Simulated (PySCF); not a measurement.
## InBH3Cl: geometry relaxation

System: InBH3Cl, SMILES [BH2][InH][Cl].
Method: RKS PBE0-D4/def2-TZVP, density fitting (PySCF 2.14.0).

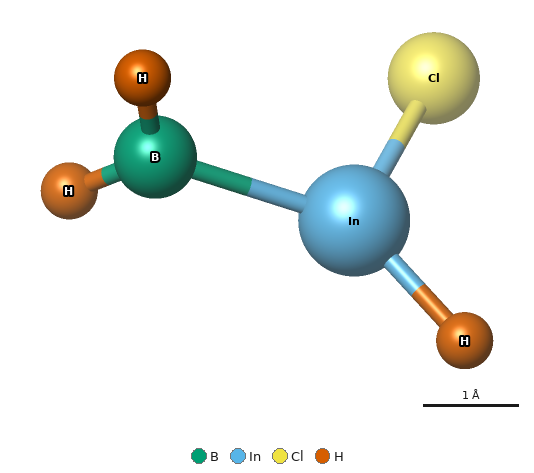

**Figure 1.** The structure as given in the input (ball-and-stick view, seen at a tilt). Sticks mark near contacts.

## Input
```python
import json, numpy as np
from pyscf import gto, scf, dft, mp, cc
EV, BOHR = 27.211386245988, 0.529177210903
mol = gto.M(atom="""
B -0.926110 0.204010 -0.899310
In 0.435860 -0.010390 0.901010
Cl 2.444220 -0.916860 0.177600
H -1.593150 -0.695850 -1.223170
H -0.814310 1.138150 -1.588180
H 0.453490 0.280950 2.632050
""", basis="def2-tzvp", ecp={"In": "def2-svp"}, charge=0, spin=0, max_memory=4335, verbose=0)
def mean_field(mol, dm=None):
    mf = dft.RKS(mol, xc="pbe0").density_fit()
    mf.conv_tol = 1e-9; mf.grids.level = 4
    mf.kernel(dm0=dm)
    if not mf.converged: mf = mf.newton().run(mf.mo_coeff, mf.mo_occ)
    assert mf.converged
    return mf
def d4(mol):
    from pyscf.dispersion.dftd4 import DFTD4Dispersion
    real = gto.M(atom=[(mol.atom_pure_symbol(i), mol.atom_coord(i)) for i in range(6)], unit='B', charge=mol.charge, spin=None, basis='def2-svp', verbose=0)
    r = DFTD4Dispersion(real, xc="pbe0", atm=True).get_dispersion(grad=True); return r["energy"], r["gradient"]
def energy_and_gradient(mol, dm=None):
    mf = mean_field(mol, dm); e, g = d4(mol)
    return mf, (mf.e_tot + e) * EV, (mf.nuc_grad_method().kernel()[:6] + g) * EV / BOHR
out = {}
# rational-function steps on a BFGS-updated Hessian; the first Hessian (eV/A^2) comes from GFN2-xTB
H = np.load("h0.npy"); x = mol.atom_coords(unit="A").ravel(); dm = old = None; trust = 0.2; steps = []
for it in range(90):
    mol.set_geom_(x.reshape(-1, 3), unit="A"); mf, e, g = energy_and_gradient(mol, dm); g = g.ravel(); dm = mf.make_rdm1()
    print(f"relax step {it + 1}: E = {e:.6f} eV, largest force component {abs(g).max():.4f} eV/A", flush=True); steps.append([e, x.reshape(-1, 3).tolist(), (-g).reshape(-1, 3).tolist()])
    if abs(g).max() < 0.008: out['converged'] = True; break
    if old is not None:
        s, z = x - old[0], g - old[1]
        if s @ z > 1e-8: H = H + np.outer(z, z) / (s @ z) - np.outer(H @ s, H @ s) / (s @ H @ s)
        trust = max(0.03, trust / 2) if e > old[2] + 1e-4 else min(0.35, trust * 1.3)
    w, V = np.linalg.eigh(H); w = np.maximum(abs(w), 0.08); f = V.T @ g; M = np.diag(np.append(w, 0.0)); M[-1, :-1] = M[:-1, -1] = f
    dx = V @ (-f / (w - np.linalg.eigvalsh(M)[0])); big = np.linalg.norm(dx.reshape(-1, 3), axis=1).max(); dx *= min(1, trust / big)
    old = (x, g, e); x = x + dx
out.update(energy=e, forces=steps[-1][2], positions=steps[-1][1], steps=steps)
out['s2'] = mf.spin_square()[0]; out['nelec'] = mol.nelec
print(f"Total energy {out['energy']:.6f} eV, <S^2> {out['s2']:.4f}")
json.dump(out, open("out.json", "w"), default=float)
```

Hardware: 2 threads of Intel Xeon @ 2.60GHz, 23 GiB of memory available, shared host.

Command:
```bash
OMP_NUM_THREADS=2 python run.py
```

## Log
```
relax step 1: E = -18417.080831 eV, largest force component 0.8264 eV/A
relax step 2: E = -18417.129466 eV, largest force component 0.3423 eV/A
relax step 3: E = -18417.140762 eV, largest force component 0.0683 eV/A
relax step 4: E = -18417.141276 eV, largest force component 0.0410 eV/A
relax step 5: E = -18417.141281 eV, largest force component 0.0235 eV/A
relax step 6: E = -18417.141372 eV, largest force component 0.0121 eV/A
relax step 7: E = -18417.141385 eV, largest force component 0.0025 eV/A
```

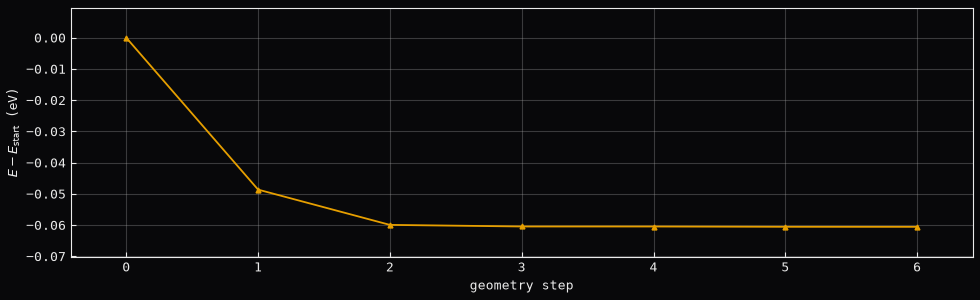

**Figure 2.** Progress of the relaxation, step by step (the first geometry is step 0 here and step 1 in the log).

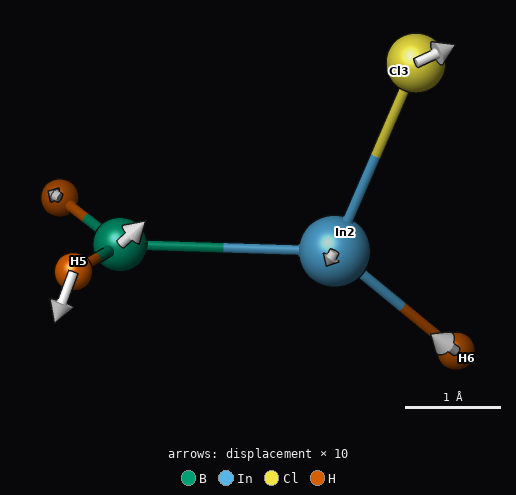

**Figure 3.** The starting structure with the displacements as white arrows, magnified 10 times (ball-and-stick view, seen at a tilt). The two geometries are laid on each other by the best rigid fit. The energy falls by 0.061 eV in 6 geometry steps. Largest force component: 0.83 eV/Å at the start, 0.0026 eV/Å at the end. The atom that moves furthest after the best rigid fit is H5 (0.060 Å). Largest moves by element: H 0.060 Å, Cl 0.050 Å, B 0.039 Å, In 0.020 Å. Distances before and after: In2–Cl3 2.319 → 2.367 Å, In2–H6 1.755 → 1.710 Å, B1–In2 2.268 → 2.234 Å, B1–H4 1.166 → 1.194 Å. Among the angles that change: H4–B1–H5 120.6° → 118.2°. (Atoms are counted from 1 in the order of the input.)

```
Total energy -18417.141385 eV, <S^2> 0.0000
```

## Trajectory as extended XYZ (Å, eV, eV/Å), 7 frames, from step=1 to step=7
```
6
Properties=species:S:1:pos:R:3:forces:R:3 step=1 energy=-18417.08083
B    -0.9261    0.2040   -0.8993    0.8264  -0.2000   0.7276
In    0.4359   -0.0104    0.9010   -0.7107   0.3583   0.4860
Cl    2.4442   -0.9169    0.1776    0.4919  -0.2219  -0.1632
H    -1.5932   -0.6958   -1.2232   -0.5290  -0.4485  -0.1888
H    -0.8143    1.1381   -1.5882   -0.0954   0.5960  -0.3923
H     0.4535    0.2809    2.6321    0.0170  -0.0836  -0.4699
6
Properties=species:S:1:pos:R:3:forces:R:3 step=2 energy=-18417.12947
B    -0.8686    0.1795   -0.8991   -0.3227   0.1768  -0.1315
In    0.4251   -0.0088    0.9004    0.2149  -0.1372  -0.3423
Cl    2.5080   -0.9460    0.2227   -0.1486   0.0655   0.0577
H    -1.6301   -0.6902   -1.2189    0.1483   0.0225   0.0115
H    -0.8745    1.1805   -1.5665    0.0937  -0.1773   0.0853
H     0.4405    0.2861    2.5590    0.0148   0.0493   0.3189
6
Properties=species:S:1:pos:R:3:forces:R:3 step=3 energy=-18417.14076
B    -0.8904    0.1907   -0.8949    0.0253  -0.0549  -0.0126
In    0.4097    0.0031    0.9094    0.0504  -0.0034   0.0683
Cl    2.4621   -0.9489    0.1976   -0.0451   0.0182   0.0160
H    -1.6106   -0.7022   -1.2269   -0.0096   0.0147   0.0068
H    -0.8306    1.1586   -1.5888   -0.0188   0.0373  -0.0154
H     0.4626    0.2978    2.5976   -0.0018  -0.0121  -0.0635
6
Properties=species:S:1:pos:R:3:forces:R:3 step=4 energy=-18417.14128
B    -0.8863    0.1880   -0.9001    0.0246   0.0410   0.0072
In    0.4167    0.0010    0.9063   -0.0235   0.0121  -0.0082
Cl    2.4650   -0.9558    0.2119    0.0224  -0.0100  -0.0069
H    -1.5927   -0.7114   -1.2398   -0.0182  -0.0167  -0.0092
H    -0.8575    1.1727   -1.5771   -0.0013  -0.0261   0.0142
H     0.4617    0.3018    2.5886   -0.0036  -0.0007   0.0028
6
Properties=species:S:1:pos:R:3:forces:R:3 step=5 energy=-18417.14128
B    -0.8839    0.1887   -0.9011   -0.0137  -0.0235   0.0129
In    0.4202    0.0009    0.9034   -0.0127  -0.0095  -0.0188
Cl    2.4738   -0.9524    0.2157    0.0066  -0.0031  -0.0016
H    -1.6157   -0.6984   -1.2253    0.0146   0.0068   0.0047
H    -0.8376    1.1606   -1.5916    0.0025   0.0212  -0.0137
H     0.4534    0.2925    2.5865    0.0029   0.0076   0.0163
6
Properties=species:S:1:pos:R:3:forces:R:3 step=6 energy=-18417.14137
B    -0.8840    0.1888   -0.9007   -0.0040  -0.0051  -0.0064
In    0.4191   -0.0014    0.9033    0.0121  -0.0002   0.0038
Cl    2.4699   -0.9643    0.2154   -0.0110   0.0044   0.0044
H    -1.6036   -0.7042   -1.2337    0.0007   0.0012   0.0017
H    -0.8465    1.1672   -1.5841    0.0013   0.0022   0.0006
H     0.4576    0.3021    2.5859    0.0012  -0.0029  -0.0042
6
Properties=species:S:1:pos:R:3:forces:R:3 step=7 energy=-18417.14138
B    -0.8837    0.1879   -0.9014    0.0026   0.0019   0.0019
In    0.4191   -0.0014    0.9035   -0.0019   0.0002  -0.0001
Cl    2.4687   -0.9640    0.2157    0.0022  -0.0013  -0.0009
H    -1.6028   -0.7054   -1.2341   -0.0017  -0.0012  -0.0009
H    -0.8454    1.1665   -1.5847   -0.0003  -0.0006  -0.0003
H     0.4590    0.2991    2.5862   -0.0007   0.0004   0.0001
```

## Key numbers

| quantity | value |
| --- | --- |
| outcome | converged |
| total energy | −18417.1414 eV |
| largest force (length of the vector) at the end | 0.004 eV/Å |
| wall time | 58 s (CPU time 1.8 min) |
| peak memory | 1.2 GiB |
